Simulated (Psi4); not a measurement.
# BHBr: excited-state calculation (part 1 of 2)

- system: BHBr, multiplicity 2
- method: TDHF/pcseg-2, UHF (Psi4 1.11)

A bond length was changed on purpose from its optimised value.

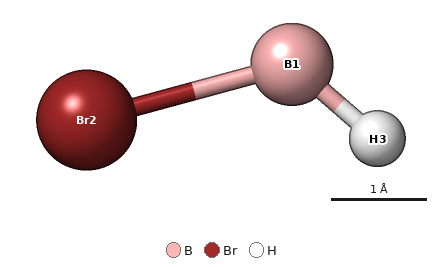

Fig. 1: The input geometry (ball-and-stick view, seen on its broad side; atoms are numbered from 1 in the order of the input). Bond lengths as drawn: B–Br 2.24 Å and B–H 1.19 Å.

### Summary

| quantity | value |
| --- | --- |
| outcome | converged |
| total energy | −2597.639410 hartree |
| basis functions | 87 |
| ⟨S²⟩ | 0.755 |
| dipole moment | 2.46 D |
| lowest excitation | 2.06 eV |
| hardware | 1 thread of AMD EPYC (Zen 5), 16 GiB of memory available, shared host |
| wall time | 6 s |
| peak memory | 0.27 GiB |

### The input (calc.inp)
```python
memory 1.6 GB

molecule mol {
  0 2
  B
  Br 1 2.241201
  H 1 1.192562 2 123.5509
}

set basis pcseg-2
set reference uhf
set save_jk true

from psi4.driver.procrouting.response.scf_response import tdscf_excitations
E, wfn = energy("scf", return_wfn=True)
states = tdscf_excitations(wfn, states=10, tda=False)
```

Run as:
```bash
psi4 -i calc.inp -o calc.out -n 1
```

### What the program printed
```
Psi4 1.11 release

   => Loading Basis Set <=

    Name: PCSEG-2
    Role: ORBITAL
    Keyword: BASIS

         ---------------------------------------------------------
                                   SCF
                              UHF Reference
                        1 Threads,   1525 MiB Core
         ---------------------------------------------------------

  ==> Geometry <==

    Molecular point group: cs
    Full point group: Cs

    Geometry (in Angstrom), charge = 0, multiplicity = 2:

       Center              X                  Y                   Z               Mass
    ------------   -----------------  -----------------  -----------------  -----------------
         B            0.011014981688     1.937721345420     0.000000000000    11.009305360000
         BR           0.011014981688    -0.303479654580     0.000000000000    78.918337600000
         H           -0.982860425924     2.596823612134     0.000000000000     1.007825032230

  Running in cs symmetry.

  Rotational constants: A =     19.59196  B =      0.30360  C =      0.29897 [cm^-1]
  Rotational constants: A = 587352.18850  B =   9101.66029  C =   8962.77240 [MHz]
  Nuclear repulsion =   49.579568118698212

  Charge       = 0
  Multiplicity = 2
  Electrons    = 41
  Nalpha       = 21
  Nbeta        = 20

  ==> Algorithm <==

  SCF Algorithm Type is DF.
  DIIS enabled.
  MOM disabled.
  Fractional occupation disabled.
  Guess Type is SAD.
  Energy threshold   = 1.00e-06
  Density threshold  = 1.00e-06
  Integral threshold = 1.00e-12

  ==> Primary Basis <==

  Basis Set: PCSEG-2
    Blend: PCSEG-2
    Number of shells: 31
    Number of basis functions: 87
    Number of Cartesian functions: 99
    Spherical Harmonics?: true
    Max angular momentum: 3

   => Loading Basis Set <=

    Name: (PCSEG-2 AUX)
    Role: JKFIT
    Keyword: DF_BASIS_SCF

  ==> Integral Setup <==

  DFHelper Memory: AOs need 0.023 GiB; user supplied 1.118 GiB.
  SCF_SUBTYPE=INCORE selected. In-core MEM_DF algorithm will be used.
  Using in-core AOs.

  ==> MemDFJK: Density-Fitted J/K Matrices <==

    J tasked:                   Yes
    K tasked:                   Yes
    wK tasked:                   No
    Memory [MiB]:              1144
    Algorithm:                 Core
    Schwarz Cutoff:           1E-12
    Mask sparsity (%):       1.4004
    Fitting Condition:        1E-10

   => Auxiliary Basis Set <=

  Basis Set: (PCSEG-2 AUX)
    Blend: DEF2-UNIVERSAL-JKFIT
    Number of shells: 91
    Number of basis functions: 359
    Number of Cartesian functions: 480
    Spherical Harmonics?: true
    Max angular momentum: 5

  Minimum eigenvalue in the overlap matrix is 3.6103183156E-03.
  Reciprocal condition number of the overlap matrix is 7.4989117919E-04.
    Using symmetric orthogonalization.

  ==> Pre-Iterations <==

  SCF Guess: Superposition of Atomic Densities via on-the-fly atomic UHF (no occupation information).

   -------------------------
    Irrep   Nso     Nmo
   -------------------------
     A'        59      59
     A"        28      28
   -------------------------
    Total      87      87
   -------------------------

  ==> Iterations <==

                           Total Energy        Delta E     RMS |[F,P]|

   @DF-UHF iter SAD: -2595.19024217378683   -2.59519e+03   0.00000e+00
   @DF-UHF iter   1: -2597.42256491054377   -2.23232e+00   1.50823e-02 DIIS/ADIIS
   @DF-UHF iter   2: -2597.57039742091411   -1.47833e-01   8.04095e-03 DIIS/ADIIS
   @DF-UHF iter   3: -2597.63744451472621   -6.70471e-02   6.63479e-04 DIIS/ADIIS
   @DF-UHF iter   4: -2597.63903588249650   -1.59137e-03   2.00008e-04 DIIS/ADIIS
   @DF-UHF iter   5: -2597.63933307720390   -2.97195e-04   7.32056e-05 DIIS
   @DF-UHF iter   6: -2597.63939869980686   -6.56226e-05   2.71074e-05 DIIS
   @DF-UHF iter   7: -2597.63940777574726   -9.07594e-06   1.25351e-05 DIIS
   @DF-UHF iter   8: -2597.63940975163905   -1.97589e-06   4.77128e-06 DIIS
   @DF-UHF iter   9: -2597.63941007856511   -3.26926e-07   1.89396e-06 DIIS
   @DF-UHF iter  10: -2597.63941013909334   -6.05282e-08   9.69632e-07 DIIS
  Energy and wave function converged.

  ==> Post-Iterations <==

   @Spin Contamination Metric:   5.329978808E-03
   @S^2 Expected:                7.500000000E-01
   @S^2 Observed:                7.553299788E-01
   @S   Expected:                5.000000000E-01
   @S   Observed:                5.000000000E-01

    Orbital Energies [Eh]
    ---------------------

    Alpha Occupied:

       1Ap  -489.899842     2Ap   -65.074017     3Ap   -58.430370
       1App  -58.428913     4Ap   -58.428872     5Ap    -9.810933
       6Ap    -7.746264     7Ap    -7.423240     2App   -7.417970
       8Ap    -7.417650     9Ap    -3.166993     3App   -3.165048
      10Ap    -3.164337     4App   -3.158410    11Ap    -3.158388
      12Ap    -0.989043    13Ap    -0.707326    14Ap    -0.513988
      15Ap    -0.430276     5App   -0.416335    16Ap    -0.379621

    Alpha Virtual:

       6App    0.016260    17Ap     0.093331    18Ap     0.145622
      19Ap     0.157446    20Ap     0.187814     7App    0.199411
      21Ap     0.205984    22Ap     0.346384    23Ap     0.380757
       8App    0.388506    24Ap     0.451224     9App    0.521948
      10App    0.527072    25Ap     0.534589    26Ap     0.590990
      27Ap     0.675691    11App    0.786502    28Ap     0.795784
      29Ap     0.880700    30Ap     0.908607    12App    0.952909
      31Ap     0.989409    13App    1.022776    32Ap     1.082284
      33Ap     1.192285    14App    1.283894    34Ap     1.305533
      35Ap     1.515616    36Ap     1.710152    15App    1.727029
      37Ap     1.727354    16App    1.728018    38Ap     1.743980
      17App    1.777270    39Ap     1.811140    40Ap     1.877888
      18App    1.955504    41Ap     1.957273    19App    1.980611
      42Ap     2.020078    20App    2.042616    43Ap     2.063096
      44Ap     2.084804    45Ap     2.129264    46Ap     2.479569
      21App    3.148454    47Ap     3.195174    22App    3.217991
      48Ap     3.280133    23App    3.284938    49Ap     3.311671
      50Ap     3.399260    24App    3.469159    51Ap     3.541199
      25App    3.563580    52Ap     3.760395    53Ap     4.054622
      26App    4.324631    54Ap     4.337533    27App    4.658807
      55Ap     4.704948    28App    5.278314    56Ap     5.296614
      57Ap     5.509507    58Ap     5.571078    59Ap     7.837941

    Beta Occupied:

       1Ap  -489.899376     2Ap   -65.073734     3Ap   -58.429458
       1App  -58.428850     4Ap   -58.428352     5Ap    -9.810023
       6Ap    -7.723770     7Ap    -7.421061     2App   -7.417908
       8Ap    -7.416525     9Ap    -3.166192     3App   -3.164462
      10Ap    -3.163404     4App   -3.158138    11Ap    -3.158092
      12Ap    -0.979493    13Ap    -0.660939    14Ap    -0.470686
       5App   -0.415736    15Ap    -0.410831

    Beta Virtual:

      16Ap     0.036913     6App    0.041978    17Ap     0.108846
      18Ap     0.149034    19Ap     0.171760     7App    0.214356
      20Ap     0.220077    21Ap     0.245261    22Ap     0.353157
      23Ap     0.389205     8App    0.389451    24Ap     0.473779
       9App    0.528510    10App    0.529079    25Ap     0.536941
      26Ap     0.619731    27Ap     0.687909    28Ap     0.822694
      11App    0.828354    29Ap     0.905503    30Ap     0.937020
      12App    0.969618    13App    1.040516    31Ap     1.048362
      32Ap     1.100533    33Ap     1.227062    14App    1.297951
      34Ap     1.323486    35Ap     1.535976    36Ap     1.715438
      15App    1.727706    37Ap     1.728315    16App    1.731881
      38Ap     1.749677    17App    1.782806    39Ap     1.819263
      40Ap     1.887276    18App    1.957082    41Ap     1.958843
      19App    1.981484    42Ap     2.025435    20App    2.045954
      43Ap     2.068275    44Ap     2.096454    45Ap     2.141137
      46Ap     2.487369    21App    3.160657    47Ap     3.218480
      22App    3.253379    23App    3.297327    48Ap     3.307268
      49Ap     3.322229    50Ap     3.428323    24App    3.486668
      51Ap     3.570361    25App    3.588928    52Ap     3.784097
      53Ap     4.070910    26App    4.331681    54Ap     4.345841
      27App    4.665268    55Ap     4.712267    28App    5.284183
      56Ap     5.305737    57Ap     5.516263    58Ap     5.579880
      59Ap     7.839248

    Final Occupation by Irrep:
             Ap   App
    DOCC [    15,    5 ]
    SOCC [     1,    0 ]
    NA   [    16,    5 ]
    NB   [    15,    5 ]

  @DF-UHF Final Energy: -2597.63941013909334

   => Energetics <=

    Nuclear Repulsion Energy =             49.5795681186982122
    One-Electron Energy =               -3716.3131597690289709
    Two-Electron Energy =                1069.0941815112373661
    Total Energy =                      -2597.6394101390933429

  UHF NO Occupations:
  HONO-2 :   14 Ap 1.9996312
  HONO-1 :   15 Ap 1.9981288
  HONO-0 :   16 Ap 1.0000000
  LUNO+0 :   17 Ap 0.0018712
  LUNO+1 :   18 Ap 0.0003688
  LUNO+2 :   19 Ap 0.0001948
  LUNO+3 :    6App 0.0001940

Computation Completed

Properties will be evaluated at   0.000000,   0.000000,   0.000000 [a0]

Properties computed using the SCF density matrix

 Multipole Moments:

 ------------------------------------------------------------------------------------
     Multipole            Electronic (a.u.)      Nuclear  (a.u.)        Total (a.u.)
 ------------------------------------------------------------------------------------

 L = 1.  Multiply by 2.5417464519 to convert [e a0] to [Debye]
 Dipole X            :          0.8458447           -1.0247251           -0.1788804
 Dipole Y            :         -2.1941690            3.1438286            0.9496596
 Dipole Z            :          0.0000000            0.0000000            0.0000000
 Magnitude           :                                                    0.9663599

 ------------------------------------------------------------------------------------

	total time  =          1 seconds =       0.02 minutes

******************************************************************************************
**********                               WARNING                                **********
**********       The names of excited state variables changed between 1.5       **********
**********     and 1.6. For a quick solution, remove the symmetry specifier     **********
**********   from the variable name. For full details, see 'Notes on Psivars'   **********
**********                        in the documentation.                         **********
******************************************************************************************

         ---------------------------------------------------------
                         TDSCF excitation energies
         ---------------------------------------------------------

  ==> Options <==

     Residual threshold  : 1.0000e-04
     Initial guess       : denominators
     Reference           : UHF
     Solver type         : RPA (Hamiltonian)

  ==> Requested Excitations <==

      5 singlet states with Ap symmetry
      5 singlet states with App symmetry

  ==> Seeking the lowest 5 singlet states with Ap symmetry

                        Generalized Hamiltonian Solver

  ==> Options <==

    Max number of iterations        = 60
    Eigenvector tolerance           = 1.0000e-04
    Max number of expansion vectors = 1000
```
